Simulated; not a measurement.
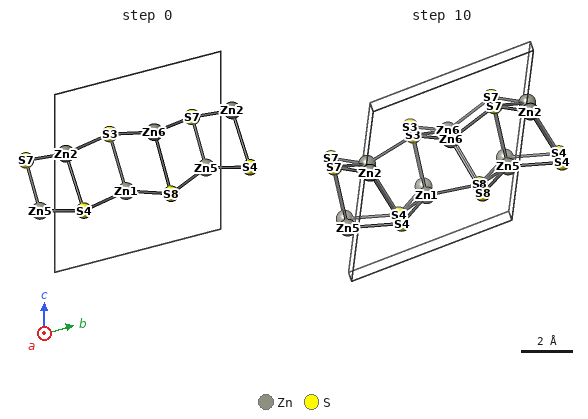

The structure of a crystal of ZnS (built on the HgF-139 type type) before (left) and after (right) a relaxation, at one scale.

A ball-and-stick model of the cell of the calculation, reduced to other axes, seen along the a axis. Lengths and directions refer to the drawn axes.

Case: shaken.

Theory: DFT, PBEsol, plane waves, PAW. Set-up: plane-wave cutoff 420 eV; k-point mesh 8 × 8 × 8; occupations fermi dirac; smearing width 0.05 eV; no spin polarisation; cell and atoms relaxed; force threshold 0.01 eV/Å; at most 120 steps.

> Describe what moved and what it gained.

The run was cut off at its time limit before the relaxation converged, so the last structure is only a point on the way. S4 moves most relative to the cell: 1.00 Å roughly along [−3 2 −1]. By element the largest moves are S 1.00 Å, Zn 0.93 Å. Cell: a 3.479 → 3.688 Å (+6.0 %), b 6.854 → 6.846 Å (−0.1 %), c 7.253 → 6.881 Å (−5.1 %), α 75.7° → 62.0°, β 77.9° → 88.0°, γ 89.8° → 89.5°. Volume −6.3 %. Near-neighbour distances that change, for instance: Zn6–S7 2.317 → 3.565 Å, Zn2–S3 2.463 → 3.575 Å, S4–Zn5 2.475 → 3.482 Å, Zn1–S8 2.571 → 3.513 Å. Bonds break, among them: S4–Zn5 (2.47 → 3.48 Å), Zn1–S8 (2.57 → 3.51 Å), Zn2–S3 (2.46 → 3.57 Å), Zn6–S7 (2.32 → 3.57 Å). Among the angles between lasting bonds that change: Zn2–S7–Zn6 171.6° → 136.3°, S4–Zn2–S7 91.0° → 126.1°, S3–Zn2–S7 169.3° → 139.1°. The space group stays P1 (No. 1). After 10 geometry steps the energy has fallen by 173 meV per atom. The largest force component goes from 3.2 to 0.56 eV/Å. The pressure goes from 3.10 to 0.07 GPa.

Run time: a run of the PBEsol relaxation behind this (8 atoms in its input) was stopped at its time limit after 25 min of wall time on 2 threads of Arm Neoverse V1, with a peak memory of 1.6 GiB. Launch command: `dft run input.yaml --threads 2 --pin off --max-ram 2211MiB --backend cpu --events-out ev --progress --plain --runs-dir out`. The host was shared with other jobs. The program was a development build.
